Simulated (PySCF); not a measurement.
**C$_{5}$H$_{4}$FN: density, localisation and related maps**

Input

```
{"job": {"kind": "nmr", "xc": "PBE0", "basis": "pcSseg-1"}, "charge": 0, "multiplicity": 1}
F      2.569548     0.248308     0.021193
C      1.239386     0.042973     0.006116
C      0.375337     1.124541     0.032713
C     -0.982942     0.853133     0.015459
C     -1.394105    -0.471858    -0.024690
N     -0.556646    -1.494207    -0.049395
C      0.740157    -1.250433    -0.035125
H      0.760983     2.132061     0.066497
H     -1.704443     1.654631     0.033828
H     -2.443760    -0.731426    -0.036792
H      1.401910    -2.105051    -0.055768
```

Launched as:

```sh
OMP_NUM_THREADS=1 python probes_run.py task.json out
```

Geometry: GFN2-xTB.

The calculation used PySCF 2.14.0, PBE0/pcSseg-1, SCF density, gas phase, non-relativistic.

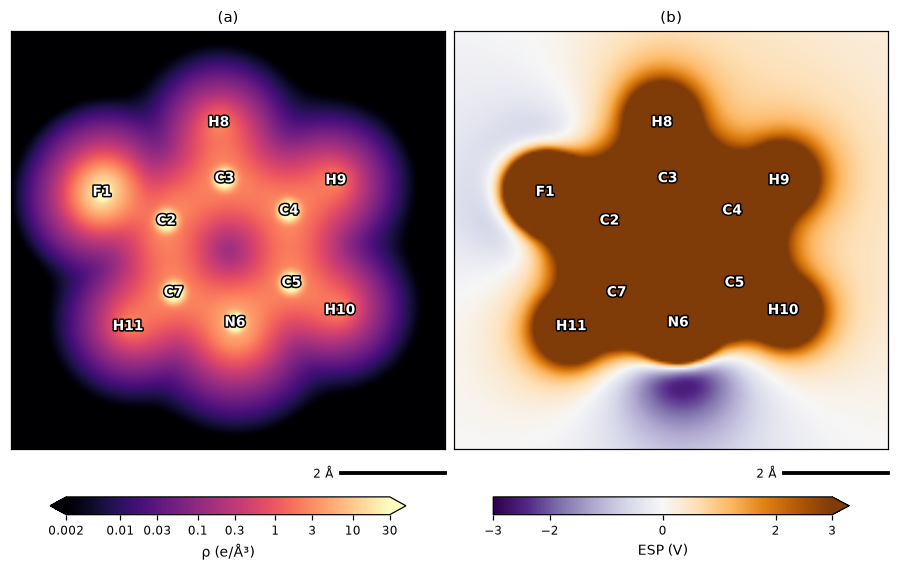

Figure 1. (a) total electron density; (b) electrostatic potential on the molecular plane.

> Read the bonding off the picture.

- Atoms in the plane: F, C, N and H.
- C–N (1.32 Å): ρ at the midpoint is about 2.5 e/Å³.
- C–F (1.35 Å): the density is about 2.3 e/Å³ at the midpoint, with its minimum of 1.8 e/Å³ about 0.5 Å from C.
- C–C (1.38 Å): ρ at the midpoint is about 2.1 e/Å³.
- C–H (1.08 Å): ρ is about 2 e/Å³ halfway.
- In this plane, outside the dense part of the molecule, the potential is most negative (−2.6 V) near N6.

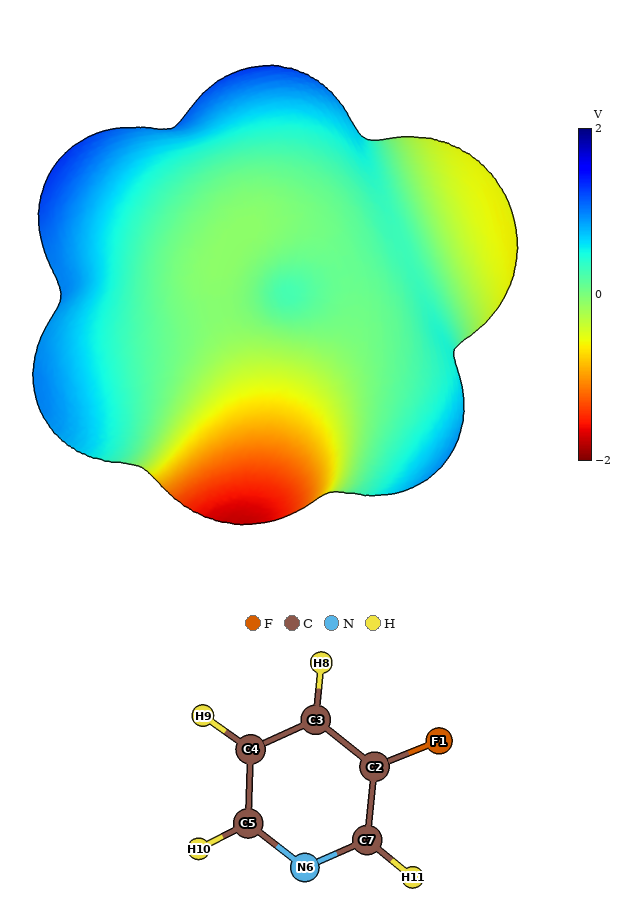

Figure 2. The molecular electrostatic potential painted on the density surface at 0.002 e/bohr³, seen at a tilt; the colour scale runs from red (negative) to blue (positive). The bare structure is drawn below in the same view.

> Describe the electrostatic potential map.

The most negative region (about −1.7 V) lies over N6, the most positive (about +1.3 V) over H8 and H9. N6 is a likely acceptor of a hydrogen bond.

> What dipole moment does the calculation give?

Its dipole moment is 2.05 D.

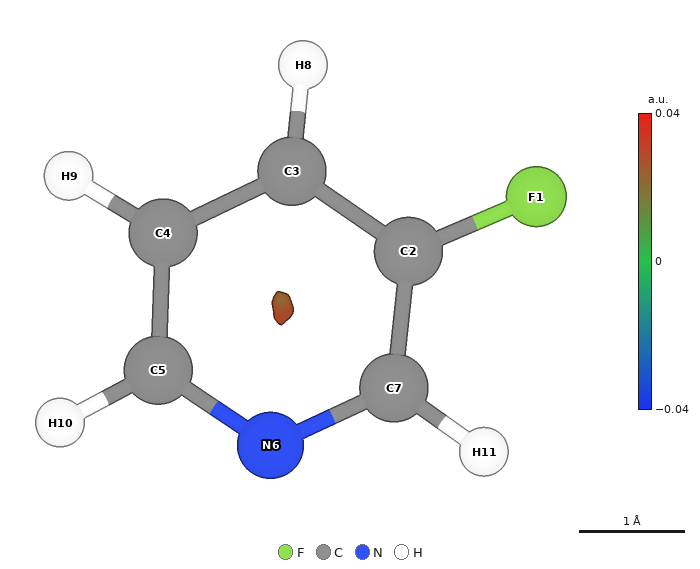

Figure 3. Non-covalent interaction (NCI) plot: the surface where the reduced density gradient is 0.4, for densities under 0.05 a.u., coloured by sign(λ₂)ρ; seen at a tilt.

> Identify the weak interactions.

Inside the ring or cage of C2, C3, C4, C5, N6 and C7: steric crowding (red).

Cost: a run of the PBE0/pcSseg-1 NMR shielding calculation behind this (11 atoms in its input) took 21 s on one thread of Intel Xeon Platinum 8259CL, with a peak memory of 0.66 GiB. The host was shared with other jobs, which can slow a run.
